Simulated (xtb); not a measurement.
# Geometry relaxation of C$_{3}$H$_{10}$AsSi$_{2}$ (part 1 of 4)

- system: C$_{3}$H$_{10}$AsSi$_{2}$, multiplicity 2, SMILES C[C]1C[As]([SiH3])[SiH2]1
- method: GFN2-xTB (xtb 6.7.1)

The geometry comes from this level: GFN2-xTB.

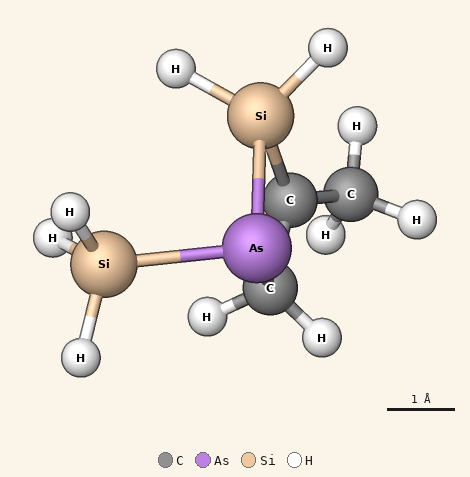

Fig. 1: The input geometry (ball-and-stick view, seen at a tilt).

## Input (struc.xyz)
```
16
C3H10AsSi2
C     -0.960690    -1.197470     2.111680
C     -0.462500    -0.424410     0.945940
C     -0.116040    -1.116420    -0.326840
As    -0.650620     0.332050    -1.637060
Si     1.471180     0.993380    -2.308610
Si    -0.704130     1.355390     0.495980
H     -0.229450    -1.954240     2.409020
H     -1.885960    -1.733250     1.873220
H     -1.153900    -0.543530     2.958980
H     -0.627160    -2.080600    -0.443420
H      0.958830    -1.319360    -0.422620
H      2.476710     1.027350    -1.235070
H      1.427600     2.332290    -2.910040
H      1.994960     0.074540    -3.332140
H      0.407790     2.256840     0.859950
H     -1.946630     1.997450     0.961020
```

Machine: 1 thread of Intel Xeon @ 2.70GHz, 189 GiB of memory available, shared host.

Run as:
```bash
xtb struc.xyz -c 0 --uhf 1 -o vtight | tee xtb.out
```

## The program's output
```
* xtb version 6.7.1
   ID    Z sym.   atoms
    1    6 C      1-3
    2   33 As     4
    3   14 Si     5, 6
    4    1 H      7-16

           -------------------------------------------------
          |                Calculation Setup                |
           -------------------------------------------------

          program call               : xtb struc.xyz -c 0 --uhf 1 -o vtight
          coordinate file            : struc.xyz
          omp threads                :                     1

           -------------------------------------------------
          |                 G F N 2 - x T B                 |
           -------------------------------------------------

      * Hamiltonian:
        H0-scaling (s, p, d)           1.850000    2.230000    2.230000
        zeta-weighting                 0.500000
      * Dispersion:
        s8                             2.700000
        a1                             0.520000
        a2                             5.000000
        s9                             5.000000
      * Repulsion:
        kExp                           1.500000    1.000000
        rExp                           1.000000
      * Coulomb:
        alpha                          2.000000
        third order                    shell-resolved
        anisotropic                    true
        a3                             3.000000
        a5                             4.000000
        cn-shift                       1.200000
        cn-exp                         4.000000
        max-rad                        5.000000

          ...................................................
          :                      SETUP                      :
          :.................................................:
          :  # basis functions                  52          :
          :  # atomic orbitals                  49          :
          :  # shells                           25          :
          :  # electrons                        35          :
          :  max. iterations                   250          :
          :  Hamiltonian                  GFN2-xTB          :
          :  restarted?                      false          :
          :  GBSA solvation                  false          :
          :  PC potential                    false          :
          :  electronic temp.          300.0000000     K    :
          :  accuracy                    1.0000000          :
          :  -> integral cutoff          0.2500000E+02      :
          :  -> integral neglect         0.1000000E-07      :
          :  -> SCF convergence          0.1000000E-05 Eh   :
          :  -> wf. convergence          0.1000000E-03 e    :
          :  Broyden damping             0.4000000          :
          :  net charge                          0          :
          :  unpaired electrons                  1          :
          ...................................................

 iter      E             dE          RMSdq      gap      omega  full diag
   1    -17.1899008 -0.171899E+02  0.737E+00    2.48       0.0  T
   2    -17.3405917 -0.150691E+00  0.494E+00    2.47       1.0  T
   3    -17.4517181 -0.111126E+00  0.249E+00    2.55       1.0  T
   4    -17.4554920 -0.377391E-02  0.114E+00    2.61       1.0  T
   5    -17.4564311 -0.939085E-03  0.671E-01    2.65       1.0  T
   6    -17.4566338 -0.202686E-03  0.235E-01    2.60       1.0  T
   7    -17.4567547 -0.120939E-03  0.147E-01    2.67       1.0  T
   8    -17.4568396 -0.849477E-04  0.518E-02    2.62       1.0  T
   9    -17.4568444 -0.479346E-05  0.346E-02    2.63       1.0  T
  10    -17.4568462 -0.177712E-05  0.193E-02    2.63       1.3  T
  11    -17.4568470 -0.802771E-06  0.642E-03    2.63       3.9  T
  12    -17.4568471 -0.603730E-07  0.448E-03    2.63       5.6  T
  13    -17.4568471 -0.448352E-07  0.890E-04    2.63      28.1  T
  14    -17.4568471  0.309758E-09  0.589E-04    2.63      42.4  T

   *** convergence criteria satisfied after 14 iterations ***

         #    Occupation            Energy/Eh            Energy/eV
      -------------------------------------------------------------
         1        2.0000           -0.7181740             -19.5425
       ...           ...                  ...                  ...
        12        2.0000           -0.4251274             -11.5683
        13        2.0000           -0.4226558             -11.5010
        14        2.0000           -0.4068301             -11.0704
        15        2.0000           -0.3850946             -10.4790
        16        2.0000           -0.3625131              -9.8645
        17        2.0000           -0.3483203              -9.4783
        18        1.0000           -0.2987423              -8.1292 (HOMO)
        19                         -0.2020067              -5.4969 (LUMO)
        20                         -0.1933569              -5.2615
        21                         -0.1690604              -4.6004
        22                         -0.1683373              -4.5807
        23                         -0.1582209              -4.3054
       ...                                ...                  ...
        49                          1.4476614              39.3929
      -------------------------------------------------------------
                  HL-Gap            0.0967357 Eh            2.6323 eV
             Fermi-level           -0.2869529 Eh           -7.8084 eV

 SCC (total)                   0 d,  0 h,  0 min,  0.027 sec
 SCC setup                      ...        0 min,  0.000 sec (  0.391%)
 Dispersion                     ...        0 min,  0.000 sec (  0.515%)
 classical contributions        ...        0 min,  0.000 sec (  0.080%)
 integral evaluation            ...        0 min,  0.002 sec (  7.250%)
 iterations                     ...        0 min,  0.014 sec ( 50.779%)
 molecular gradient             ...        0 min,  0.011 sec ( 40.319%)
 printout                       ...        0 min,  0.000 sec (  0.627%)

         :::::::::::::::::::::::::::::::::::::::::::::::::::::
         ::                     SUMMARY                     ::
         :::::::::::::::::::::::::::::::::::::::::::::::::::::
         :: total energy             -17.267593524386 Eh    ::
         :: gradient norm              0.000385098669 Eh/a0 ::
         :: HOMO-LUMO gap              2.632311525302 eV    ::
         ::.................................................::
         :: SCC energy               -17.456819307540 Eh    ::
         :: -> isotropic ES            0.021671368757 Eh    ::
         :: -> anisotropic ES          0.004460792313 Eh    ::
         :: -> anisotropic XC          0.008463935743 Eh    ::
         :: -> dispersion             -0.014009045013 Eh    ::
         :: repulsion energy           0.189225783154 Eh    ::
         :: add. restraining           0.000000000000 Eh    ::
         :: total charge              -0.000000000000 e     ::
         :::::::::::::::::::::::::::::::::::::::::::::::::::::

      -----------------------------------------------------------
     |                   =====================                   |
     |                        A N C O P T                        |
     |                   =====================                   |
     |               Approximate Normal Coordinate               |
     |                Rational Function Optimizer                |
      -----------------------------------------------------------
      -----------------------------------------------------------
     |                   =====================                   |
     |                        A N C O P T                        |
     |                   =====================                   |
     |               Approximate Normal Coordinate               |
     |                Rational Function Optimizer                |
      -----------------------------------------------------------

          ...................................................
          :                      SETUP                      :
          :.................................................:
          :   optimization level         verytight          :
          :   max. optcycles                   320          :
          :   ANC micro-cycles                  20          :
          :   degrees of freedom                42          :
          :.................................................:
          :   RF solver                   davidson          :
          :   write xtbopt.log                true          :
          :   linear?                        false          :
          :   energy convergence         0.1000000E-06 Eh   :
          :   grad. convergence          0.2000000E-03 Eh/α :
          :   maxmium RF displ.          1.0000000          :
          :   Hlow (freq-cutoff)         0.1000000E-01      :
          :   Hmax (freq-cutoff)         5.0000000          :
          :   S6 in model hess.         20.0000000          :
          ...................................................

generating ANC from exact Hessian ...
Using Lindh-Hessian (1995)
 Shifting diagonal of input Hessian by    1.0348198161973248E-002
 Lowest  eigenvalues of input Hessian
    0.010000    0.000000    0.000000    0.000000    0.000000    0.000000
    0.000000    0.010605    0.010724    0.012186    0.012745    0.012983
    0.013516    0.016593    0.016878    0.019488    0.024698    0.026677
 Highest eigenvalues
    0.789571    1.026951    1.086585    1.098984    1.193144    1.375762

........................................................................
.............................. CYCLE    1 ..............................
........................................................................

 iter      E             dE          RMSdq      gap      omega  full diag
   1    -17.4568471 -0.174568E+02  0.162E-04    2.63       0.0  T
   2    -17.4568471 -0.128786E-10  0.826E-05    2.63     302.8  T
   3    -17.4568471 -0.104023E-10  0.693E-05    2.63     360.5  T
     SCC iter.                  ...        0 min,  0.002 sec
     gradient                   ...        0 min,  0.004 sec
 * total energy  :   -17.2675935 Eh     change       -0.8986660E-09 Eh
   gradient norm :     0.0003850 Eh/α   predicted     0.0000000E+00 (-100.00%)
   displ. norm   :     0.0098406 α      lambda       -0.9981272E-06
   maximum displ.:     0.0066719 α      in ANC's #2, #3, #5, ...

........................................................................
.............................. CYCLE    2 ..............................
........................................................................

 iter      E             dE          RMSdq      gap      omega  full diag
   1    -17.4567180 -0.174567E+02  0.154E-02    2.63       0.0  T
   2    -17.4567181 -0.263438E-07  0.991E-03    2.63       2.5  T
   3    -17.4567180  0.401083E-07  0.369E-03    2.64       6.8  T
   4    -17.4567181 -0.465344E-07  0.188E-03    2.63      13.3  T
   5    -17.4567181 -0.533960E-08  0.103E-03    2.63      24.3  T
   6    -17.4567181 -0.134141E-08  0.535E-04    2.63      46.8  T
   7    -17.4567181 -0.265825E-09  0.270E-04    2.63      92.4  T
     SCC iter.                  ...        0 min,  0.004 sec
     gradient                   ...        0 min,  0.004 sec
 * total energy  :   -17.2675938 Eh     change       -0.3186542E-06 Eh
   gradient norm :     0.0003458 Eh/α   predicted    -0.5009486E-06 (  57.21%)
   displ. norm   :     0.0096497 α      lambda       -0.8622770E-06
   maximum displ.:     0.0057749 α      in ANC's #2, #3, #1, ...

........................................................................
.............................. CYCLE    3 ..............................
........................................................................

 iter      E             dE          RMSdq      gap      omega  full diag
   1    -17.4566014 -0.174566E+02  0.925E-03    2.63       0.0  T
   2    -17.4566014 -0.109822E-07  0.639E-03    2.63       3.9  T
   3    -17.4566013  0.669544E-07  0.345E-03    2.63       7.2  T
   4    -17.4566014 -0.786110E-07  0.102E-03    2.63      24.5  T
   5    -17.4566014 -0.803389E-09  0.554E-04    2.63      45.1  T
   6    -17.4566014  0.377128E-09  0.401E-04    2.63      62.3  T
     SCC iter.                  ...        0 min,  0.003 sec
     gradient                   ...        0 min,  0.004 sec
 * total energy  :   -17.2675946 Eh     change       -0.7658281E-06 Eh
   gradient norm :     0.0002966 Eh/α   predicted    -0.4311664E-06 ( -43.70%)
   displ. norm   :     0.0148277 α      lambda       -0.6670249E-06
   maximum displ.:     0.0091353 α      in ANC's #2, #3, #1, ...

........................................................................
.............................. CYCLE    4 ..............................
........................................................................

 iter      E             dE          RMSdq      gap      omega  full diag
   1    -17.4566644 -0.174567E+02  0.962E-03    2.63       0.0  T
   2    -17.4566644 -0.136022E-07  0.582E-03    2.64       4.3  T
   3    -17.4566644  0.413398E-07  0.408E-03    2.63       6.1  T
   4    -17.4566644 -0.614748E-07  0.105E-03    2.63      23.9  T
   5    -17.4566644 -0.182515E-08  0.635E-04    2.63      39.3  T
   6    -17.4566644 -0.184034E-09  0.235E-04    2.63     106.5  T
     SCC iter.                  ...        0 min,  0.003 sec
     gradient                   ...        0 min,  0.004 sec
 * total energy  :   -17.2675953 Eh     change       -0.7207869E-06 Eh
   gradient norm :     0.0001777 Eh/α   predicted    -0.3330869E-06 ( -53.79%)
   displ. norm   :     0.0322831 α      lambda       -0.1090042E-05
   maximum displ.:     0.0184592 α      in ANC's #2, #3, #1, ...

........................................................................
.............................. CYCLE    5 ..............................
........................................................................
```

Timing: the xtb run behind this (16 atoms in its input) took 0.21 s on one thread of Intel Xeon at 2.7 GHz. The machine was shared with other jobs.
